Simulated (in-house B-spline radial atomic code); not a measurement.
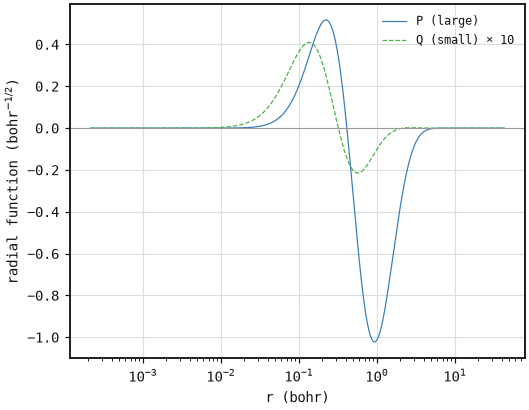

The Pu⁴⁺ ion; electrons: [Xe] 4f14 5d9 5f4 6s2 6p6 7g1 (open shells shared over both j by 2j + 1). All numbers are computed, not measured: Dirac-Hartree-Fock, average of configuration, Fermi nucleus, basis-set limit (an in-house B-spline radial code).

The plot shows the large and small radial components of the 5f5/2 spinor.

Describe it and give its main numbers.

The spinor has κ = 3: the large component has l = 3 and 1 radial node (r = 0.414 bohr), the small one has l = 2. The small component carries 0.043 % of the norm; ⟨r⟩ = 1.14 bohr and the eigenvalue is −65.6 eV.

Run time: the calculation behind this took 3.7 s on one thread (processor not recorded).
